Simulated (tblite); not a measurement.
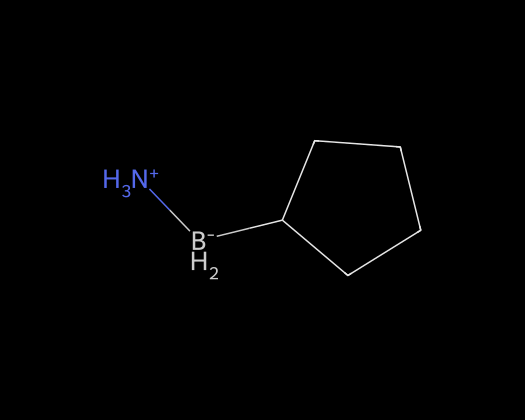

(Drawn from a calculation with tblite.)

Write the SMILES.

[NH3+][BH2-]C1CCCC1

Give the formula, hydrogens included.

C5H14BN.

An optimisation with GFN2-xTB gave a structure of which point group?

C1. Other conformers may differ.

Time and hardware: the GFN2-xTB harmonic vibrations run behind this (21 atoms in its input) took 1.1 s of wall time on one thread of Arm Neoverse N1, with a peak memory of 0.18 GiB. The host was shared, so the time is rough.
